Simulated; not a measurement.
# CH9NSi2: molecular dynamics, part 2 of 2

Purpose: to follow the molecule's vibrations and see whether its bonds hold. The start is relaxed first. Runs: 150 steps of 1 fs under a Langevin thermostat at 200 K; 150 steps of 0.25 fs at constant energy, with velocities drawn for 3000 K. SMILES of the start: C[Si@H](N)[SiH3].

RKS r2SCANh-D4/STO-3G. Earlier steps stand in the parts before.

### Step 8. Run 2

150 steps of 0.25 fs at constant energy, with velocities drawn for 3000 K, from the relaxed start.

input.yaml reads:

```yaml
crystal:
  periodic: [false, false, false]
  atoms:
    - { symbol: Si, position_ang: [0.037061, -0.079741, 0.049585] }
    - { symbol: C, position_ang: [0.006594, -0.184586, 1.918886] }
    - { symbol: H, position_ang: [-1.018716, -0.249818, 2.293427] }
    - { symbol: H, position_ang: [0.545183, -1.066202, 2.275229] }
    - { symbol: H, position_ang: [0.468227, 0.695763, 2.374269] }
    - { symbol: Si, position_ang: [2.129155, 0.045402, -0.779696] }
    - { symbol: H, position_ang: [2.960978, -1.026269, -0.290082] }
    - { symbol: H, position_ang: [2.120728, -0.0213, -2.221425] }
    - { symbol: H, position_ang: [2.750903, 1.293004, -0.405929] }
    - { symbol: H, position_ang: [-0.707596, 1.113832, -0.324521] }
    - { symbol: "N", position_ang: [-0.732575, -1.577215, -0.559968] }
    - { symbol: H, position_ang: [-1.732336, -1.578652, -0.237915] }
    - { symbol: H, position_ang: [-0.834006, -1.493719, -1.601859] }
basis:
  gaussian: { orbitals: STO-3G }
hamiltonian:
  xc: r2scanh
  dispersion: d4
md:
  timestep: 0.25
  n_steps: 150
  ensemble: nve
  temperature: 3000.0
  initial_velocities: maxwell_boltzmann
  seed: 777502
```

Command:

```
> dft run input.yaml --threads 1 --pin off --max-ram 2048MiB --backend cpu --events-out ev --progress --plain --runs-dir out
```

Log, shortened:

```text
Warning: RAYON_NUM_THREADS=1 ignored (pool sized by the plan → 1); use --threads N
[...]
Functional definition: r2SCANh
[...]
503 factors; integrals over basis functions are off by at most 1.5e-5 eV
[...]
mean field -18212.13356012 eV, -669.2835637069 hartree, gradient 1.5e-5 eV, S^2 0.000000; 0 other end points of the search recorded, 0 dependent functions left out
[...]
reference -18212.13356694 eV, -669.2835639575 hartree; 25, 25 occupied and 12, 12 virtual orbitals, 503 factors
md step     0: t =     0.00 fs  T =  3000.0 K  F+E_penalty+E_count = -18212.20728512 eV  E_kin = 4.265580 eV  conserved = -18207.94170515 eV  (20 SCF iters)
[...]
md step    18: t =     4.50 fs  T =  1744.5 K  F+E_penalty+E_count = -18210.41870662 eV  E_kin = 2.480364 eV  conserved = -18207.93834244 eV  (26 SCF iters, 3 dispersion substeps)
[...]
md step    36: t =     9.00 fs  T =  1683.6 K  F+E_penalty+E_count = -18210.33278440 eV  E_kin = 2.393898 eV  conserved = -18207.93888630 eV  (25 SCF iters)
[...]
md step    54: t =    13.50 fs  T =  1668.7 K  F+E_penalty+E_count = -18210.31205878 eV  E_kin = 2.372694 eV  conserved = -18207.93936509 eV  (25 SCF iters)
[...]
md step    72: t =    18.00 fs  T =  1747.3 K  F+E_penalty+E_count = -18210.42355282 eV  E_kin = 2.484462 eV  conserved = -18207.93909112 eV  (25 SCF iters, 3 dispersion substeps)
md step    73: t =    18.25 fs  T =  1805.1 K  F+E_penalty+E_count = -18210.50618078 eV  E_kin = 2.566608 eV  conserved = -18207.93957266 eV  (25 SCF iters, 3 dispersion substeps)
```

### Step 9. More of the same log: dynamics from the start

Output, continued, shortened:

```text
md step    74: t =    18.50 fs  T =  1846.0 K  F+E_penalty+E_count = -18210.56480866 eV  E_kin = 2.624775 eV  conserved = -18207.94003399 eV  (24 SCF iters, 3 dispersion substeps)
[...]
md step    93: t =    23.25 fs  T =  1370.2 K  F+E_penalty+E_count = -18209.88749040 eV  E_kin = 1.948288 eV  conserved = -18207.93920215 eV  (24 SCF iters, 3 dispersion substeps)
[...]
md step   112: t =    28.00 fs  T =  1352.3 K  F+E_penalty+E_count = -18209.86145554 eV  E_kin = 1.922717 eV  conserved = -18207.93873886 eV  (25 SCF iters)
[...]
md step   131: t =    32.75 fs  T =  1402.5 K  F+E_penalty+E_count = -18209.93326571 eV  E_kin = 1.994096 eV  conserved = -18207.93917021 eV  (25 SCF iters)
[...]
md step   149: t =    37.25 fs  T =  1581.6 K  F+E_penalty+E_count = -18210.18854390 eV  E_kin = 2.248745 eV  conserved = -18207.93979927 eV  (22 SCF iters)
[...]
Atom 3 at    -0.125028    -1.498110     1.913579 Å, force     0.368693     0.593846     0.720759 eV/Å
Atom 4 at     0.771755     0.073406     2.228015 Å, force    -0.371616    -0.097387     1.573890 eV/Å
Atom 5 at     2.223619     0.068347    -0.797654 Å, force    -0.811987     1.313190     0.654972 eV/Å
Atom 6 at     3.058839     0.036284     0.378323 Å, force     0.106427    -0.481206    -0.031343 eV/Å
Atom 7 at     2.700443    -0.829595    -1.814595 Å, force    -0.055190    -0.128920    -0.037039 eV/Å
Atom 8 at     2.406366     1.448577    -1.208428 Å, force     0.042586    -0.291233    -0.399339 eV/Å
Atom 9 at    -0.677879     1.339083     0.121628 Å, force     0.881920    -1.862726    -1.549431 eV/Å
Atom 10 at    -0.859373    -1.452424    -0.311007 Å, force    -0.854679     3.044703    -6.117201 eV/Å
Atom 11 at    -0.948896    -2.206052     0.323593 Å, force    -0.539405    -1.624512     0.602712 eV/Å
Atom 12 at    -1.204893    -1.447441    -1.321295 Å, force    -0.166094    -2.020157     1.976943 eV/Å
Dipole moment:    -0.009707    -0.129733    -0.277770 e Å
```

Wall time 6.3 min (1 thread of Intel Xeon Platinum 8488C (Sapphire Rapids), shared host); peak memory 0.14 GiB.

### Step 10. What the atoms did

One step in 8; energies are changes from step 0:

```
time (fs)  T (K)  potential energy change (meV/atom)  total energy change (meV/atom)
      0.0   3000                                 0.0                            0.00
      2.0   2103                                98.6                            0.43
      4.0   1752                               136.7                            0.28
      6.0   1644                               148.6                            0.32
      8.0   1670                               145.7                            0.27
     10.0   1573                               156.4                            0.31
     12.0   1692                               143.2                            0.22
     14.0   1532                               160.8                            0.25
     16.0   1235                               193.4                            0.38
     18.0   1747                               137.2                            0.20
     20.0   1550                               158.7                            0.18
     22.0   1055                               213.2                            0.40
     24.0   1461                               168.5                            0.19
     26.0   1350                               180.8                            0.32
     28.0   1352                               180.4                            0.23
     30.0   1194                               197.9                            0.40
     32.0   1479                               166.5                            0.15
     34.0   1084                               210.0                            0.40
     36.0   1298                               186.5                            0.29
     37.5   1586                               154.8                            0.16
```

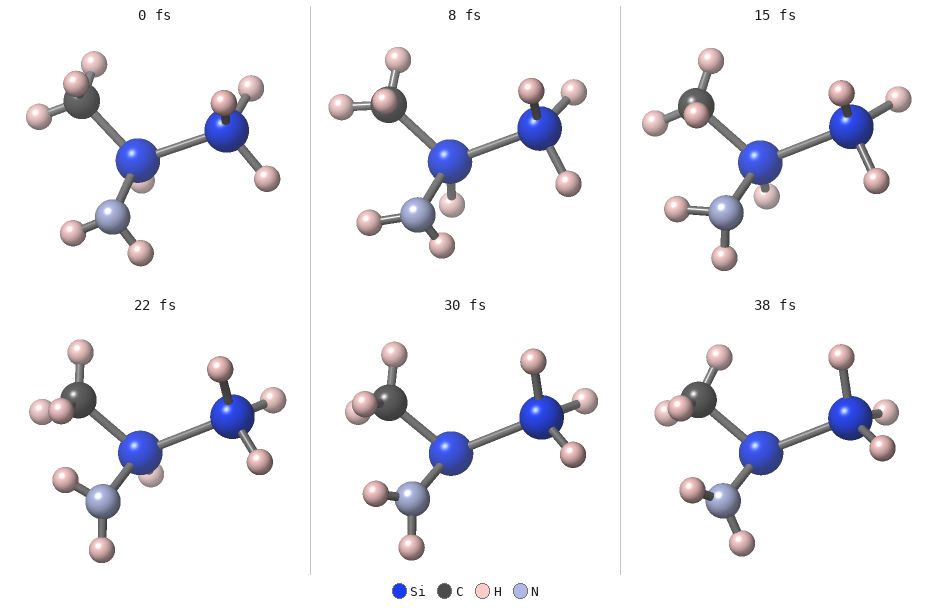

The system at six times, viewed from a chosen angle. Sticks join atoms within a bonding distance in each frame.

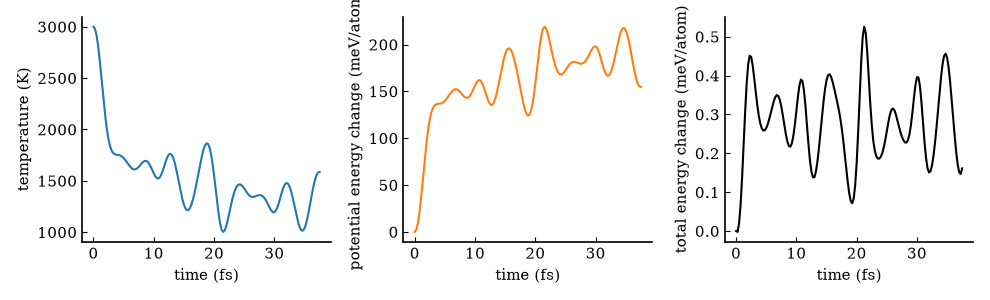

Traces against time; each panel has its own scale.

### Step 11. Snapshots as a file

Extended XYZ, with forces in eV/Å:

```xyz
13
time_fs=4.8 T=1735 dE=1.8017
Si    0.034   -0.032    0.015   -0.540   -1.932    2.330
C    -0.045   -0.244    1.895   -0.048   -0.003    2.529
H    -0.938   -0.332    2.567   -0.554    0.399   -1.985
H     0.376   -1.246    2.107    0.669    0.615   -0.343
H     0.491    0.500    2.513    0.717   -0.323   -0.735
Si    2.177    0.054   -0.785   -0.306    2.998   -0.381
H     2.982   -0.905   -0.170    0.666   -1.149    0.371
H     2.004   -0.179   -2.221    0.491    0.049    0.471
H     2.947    1.397   -0.542   -1.520   -2.033   -0.513
H    -0.871    0.882   -0.579   -0.168    1.400   -0.006
N    -0.773   -1.605   -0.489    1.955    0.629    0.400
H    -1.710   -1.745    0.094    1.311    1.292   -2.554
H    -0.800   -1.177   -1.482   -2.672   -1.942    0.418
13
time_fs=9.5 T=1637 dE=1.9409
Si    0.027    0.001   -0.004   -2.615    0.233    0.529
C    -0.092   -0.302    1.905    2.235    0.316   -0.491
H    -0.998   -0.342    2.494   -0.897    0.229   -0.510
H     0.321   -1.323    1.889   -0.265   -0.017    0.334
H     0.637    0.254    2.518   -0.224    0.211   -0.332
Si    2.221    0.079   -0.792   -1.596   -5.380    1.795
H     3.110   -0.982   -0.009   -1.721    1.847   -1.558
H     1.982   -0.330   -2.147    0.507   -0.087   -0.306
H     2.913    1.217   -0.766    1.535    3.315    0.095
H    -1.035    0.923   -0.802    2.275   -0.780    1.865
N    -0.772   -1.623   -0.421    0.918    1.512   -3.592
H    -1.658   -1.701    0.090   -0.945    0.237    1.833
H    -1.254   -1.195   -1.308    0.793   -1.636    0.339
13
time_fs=14.0 T=1532 dE=2.0899
Si    0.005    0.032   -0.017    1.854   -2.511    1.842
C    -0.108   -0.354    1.911    0.641    0.161   -2.863
H    -1.163   -0.301    2.282    1.470    0.109    0.263
H     0.226   -1.388    1.741   -0.769   -0.283    0.786
H     0.738    0.062    2.465   -0.875    0.766    0.686
Si    2.254    0.079   -0.790   -2.938    3.131   -2.055
H     2.984   -0.796   -0.083    1.911   -1.972    1.790
H     2.062   -0.484   -2.113    0.390    0.108    0.051
H     3.009    1.404   -0.969   -1.184   -1.663    0.479
H    -0.829    0.879   -0.708   -1.176    2.126   -0.528
N    -0.765   -1.628   -0.391   -5.131    0.440   -0.634
H    -1.657   -1.570    0.316    2.730   -0.370   -0.203
H    -1.578   -1.468   -1.183    3.076   -0.042    0.386
13
time_fs=18.8 T=1865 dE=1.6151
Si   -0.009    0.048   -0.020    1.286   -1.409   -0.920
C    -0.107   -0.405    1.869    0.936    0.300   -2.428
H    -1.134   -0.227    2.134   -0.441    0.449    1.170
H    -0.002   -1.494    1.742    0.394    0.351    0.770
H     0.676   -0.005    2.524   -0.618    0.092    0.110
Si    2.270    0.090   -0.797   -0.903   -1.076    0.367
H     3.095   -0.827    0.070   -0.627    1.257   -0.672
H     2.224   -0.622   -2.070    0.084    0.310    0.217
H     2.941    1.387   -1.090   -0.549   -0.855    0.556
H    -0.753    1.184   -0.637    0.232   -0.504    0.837
N    -0.799   -1.620   -0.365    1.322    1.703    3.433
H    -1.358   -1.532    0.569   -0.145   -1.356   -2.253
H    -1.501   -1.785   -1.091   -0.970    0.739   -1.187
13
time_fs=23.5 T=1413 dE=2.2583
Si   -0.010    0.050   -0.026    0.351   -0.480   -1.417
C    -0.099   -0.448    1.791   -1.867    1.996    2.300
H    -1.098   -0.085    2.173    0.580   -0.523   -0.675
H    -0.166   -1.542    1.900    0.806    0.433    0.111
H     0.514   -0.042    2.604    0.937   -0.113   -0.654
Si    2.274    0.094   -0.802   -1.566   -4.158    2.068
H     3.161   -0.708    0.170   -1.143    1.508   -1.081
H     2.404   -0.704   -1.993   -0.206    0.048   -0.250
H     2.806    1.305   -1.127    0.957    2.367   -0.240
H    -0.703    1.455   -0.464    0.907   -2.680    1.005
N    -0.820   -1.589   -0.324    0.922    1.532    0.642
H    -1.135   -1.775    0.686   -0.917   -0.744   -2.830
H    -1.468   -1.908   -1.100    0.238    0.812    1.021
13
time_fs=28.0 T=1352 dE=2.3458
Si   -0.006    0.045   -0.041    2.743   -5.769    1.080
C    -0.113   -0.460    1.749    0.148    1.577    3.779
H    -1.034   -0.020    2.132   -0.848   -0.179   -0.360
H    -0.179   -1.509    2.058    0.133   -0.111   -1.105
H     0.518   -0.083    2.561    1.163    0.549   -0.736
Si    2.265    0.077   -0.799   -2.587    3.366   -3.134
H     3.087   -0.363    0.152    2.124   -1.217    2.778
H     2.539   -0.762   -1.953   -0.237    0.156    0.102
H     2.794    1.519   -1.169   -1.109   -2.412    0.627
H    -0.526    1.294   -0.127   -1.737    2.442   -0.621
N    -0.817   -1.541   -0.288   -1.295   -1.110   -0.904
H    -1.182   -2.092    0.552    0.941    1.669   -0.835
H    -1.453   -1.904   -1.032    0.561    1.038   -0.670
13
time_fs=32.8 T=1402 dE=2.2740
Si    0.014    0.006   -0.050    0.840   -0.840    2.525
C    -0.123   -0.443    1.765    1.401    1.583    1.724
H    -1.097    0.012    2.030    0.701   -0.255    0.619
H    -0.156   -1.498    2.033   -0.014   -0.179   -0.474
H     0.709   -0.033    2.375   -0.875    0.243    0.111
Si    2.244    0.075   -0.807    0.565   -1.109    3.054
H     3.219   -0.140    0.433   -1.901   -0.089   -2.216
H     2.633   -0.797   -1.896   -0.127    0.014    0.132
H     2.606    1.385   -1.121    0.107    1.342   -0.750
H    -0.589    1.394    0.132    0.123   -1.362   -1.312
N    -0.824   -1.488   -0.271   -2.564   -2.264   -3.235
H    -1.131   -2.303    0.348    1.234    2.360    0.264
H    -1.377   -1.719   -1.122    0.509    0.555   -0.441
13
time_fs=37.5 T=1586 dE=2.0124
Si    0.042   -0.045   -0.039   -0.277    1.370    3.091
C    -0.108   -0.403    1.810    1.500    0.008   -1.353
H    -1.077    0.013    2.059    0.176    0.177    0.868
H    -0.125   -1.498    1.914    0.369    0.594    0.721
H     0.772    0.073    2.228   -0.372   -0.097    1.574
Si    2.224    0.068   -0.798   -0.812    1.313    0.655
H     3.059    0.036    0.378    0.106   -0.481   -0.031
H     2.700   -0.830   -1.815   -0.055   -0.129   -0.037
H     2.406    1.449   -1.208    0.043   -0.291   -0.399
H    -0.678    1.339    0.122    0.882   -1.863   -1.549
N    -0.859   -1.452   -0.311   -0.855    3.045   -6.117
H    -0.949   -2.206    0.324   -0.539   -1.625    0.603
H    -1.205   -1.447   -1.321   -0.166   -2.020    1.977
```

On run 2: The temperature starts at 3000 K and averages 1335 K in the second half, where it ranges from 1003 to 1865 K. About half is expected from a start at a minimum: kinetic energy passes into potential energy until both shares match. The total energy strays from its start by at most 0.53 meV/atom, 0.3 % of the mean kinetic energy, which is good for a step of 0.25 fs. The bonding pattern survives the run.

### Step 12. Results

This closing draws on all 2 parts.

```
                                 quantity                                     value
                  relaxation of the start                  21 moves, 0.515 eV lower
                            run 1: length                         150 steps of 1 fs
  run 1: temperature, first and last step                              185 and 87 K
          run 1: temperature, second half               mean 81 K, from 61 to 104 K
     run 1: potential energy, second half   +10 meV/atom from this run's first step
            run 1: bonds formed or broken                                         0
                            run 2: length                      150 steps of 0.25 fs
  run 2: temperature, first and last step                           3000 and 1586 K
          run 2: temperature, second half          mean 1335 K, from 1003 to 1865 K
     run 2: potential energy, second half  +182 meV/atom from this run's first step
run 2: largest change of the total energy                             0.53 meV/atom
            run 2: bonds formed or broken                                         0
```

**Reading.** Mean temperatures of the second halves: 81 K, 1335 K. No bond formed or broke in any run. Averages from a run of 38 fs with 13 atoms are rough. The nuclei move classically, without zero-point motion, which matters most for hydrogen. The basis is very small, so the numbers are rough.
